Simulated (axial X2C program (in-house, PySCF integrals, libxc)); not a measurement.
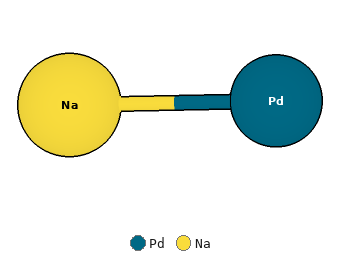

Fig. 1: The molecule at the reference distance of 2.622 Å.

## Relativistic diatomic calculation, with input and output: PdNa⁻

PdNa⁻, single determinant with M_S = 1 and |Λ| = 0 (not the lowest found). Computed at this level: PBE0, spin-free X2C-1e, Pd dyall-acv3z, Na dyall-av3z (cores contracted) (axial X2C program (in-house, PySCF integrals, libxc)).

Input file:
```
{"zs": [46, 11], "q": -1, "bas": ["dyall-acv3z", "dyall-av3z"], "levels": ["PBE0", "HF", "B3LYP"], "cc": true, "r0": 2.75, "thr": -1.0, "nmax": 90, "npts": 10, "nst": 2, "ntry": 6}
```

The line is the task of a batch: nuclear charges, charge, bases, the levels to run, a first guess of the distance and further settings. This report covers PBE0 without spin-orbit coupling. The log is that of the reference distance 2.622 Å, started from orbitals converged before.

The run was one of a batch that the task file lists, launched with:
```bash
python <driver script> task.json out
```

Output:
```
spin-free X2C-1e  PBE0
basis functions 235  fitting functions 1114  grid points 5084
iter        total energy     max residual
   1      -5207.463134593     5.04e-05
   2      -5207.463134685     3.30e-05
   3      -5207.463134769     2.25e-05
   4      -5207.463134784     2.69e-05
   5      -5207.463134808     2.59e-05
   6      -5207.463134821     1.66e-05
   7      -5207.463134829     5.84e-06
converged
one-electron -7402.18015890  Coulomb 2252.13678397  exact exchange -39.23135208  xc functional -120.31032572  nuclear repulsion 102.12191790
```

The points of the curve:

```tsv
R (Å)	E (hartree)	dipole (D; origin at the first atom, positive when the second is positive)	highest filled (eV)	lowest empty (eV)
2.386	−5207.456751	−16.04	0.49	0.88
2.465	−5207.459854	−15.20	0.50	0.95
2.543	−5207.461888	−14.45	0.50	1.02
2.622	−5207.463135	−13.81	0.50	1.08
2.714	−5207.463783	−13.18	0.49	1.14
2.805	−5207.463790	−12.63	0.48	1.19
2.924	−5207.463148	−12.03	0.47	1.24
```

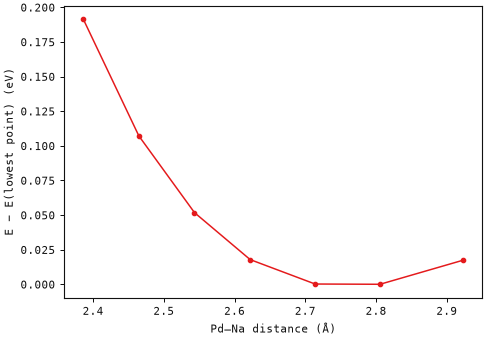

Fig. 2: Energy at 7 bond lengths, for one set of occupations held fixed; the line joins the points. A polynomial of degree 5 through 7 points gives rₑ = 2.759 Å, ωₑ = 160.8 cm⁻¹, ωₑxₑ = 2.7 cm⁻¹ and Bₑ = 0.1173 cm⁻¹. The minimum lies 0.89 eV below Pd⁻ + Na, each computed as one determinant at the same level.

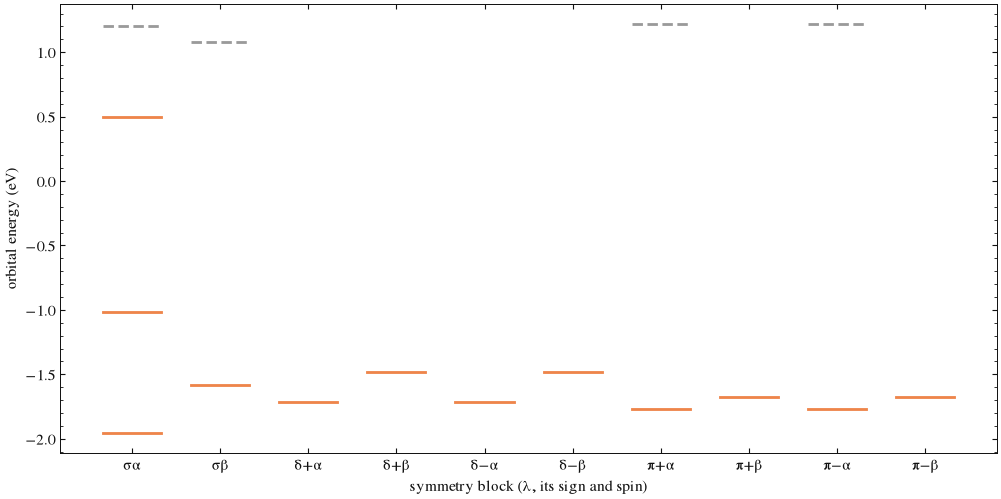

Fig. 3: Orbital energies near the frontier at 2.62 Å, filled (solid) and empty (dashed); a label such as π−α means λ = −1 and α spin. The highest filled orbital (σα; 53 % Na p, 19 % Na s) lies at 0.50 eV, the lowest empty one (σβ; 42 % Na s, 41 % Pd s) at 1.08 eV. A filled level above zero is held only by the finite basis .

Key numbers:

| quantity | value |
| --- | --- |
| outcome | converged; a filled level lies above zero |
| bond length rₑ | 2.759 Å |
| ωₑ | 160.8 cm⁻¹ |
| energy at the minimum | −5207.46386 hartree |
| depth below the fragments | 0.89 eV |
| largest ⟨S²⟩ along the curve | 2.01 |
| hardware | 1 thread of Arm Neoverse V1, 24 GiB of memory available, shared host |
| wall time | 17 s |
| peak memory | 0.82 GiB |

Remarks:

The highest filled level (PBE0, up to 0.50 eV) lies above zero. That is common for anions, where the functional's self-interaction leaves the outer electrons unbound; only the finite basis holds them, so such levels depend on it. Limits: 7 of the 10 points asked for were kept.
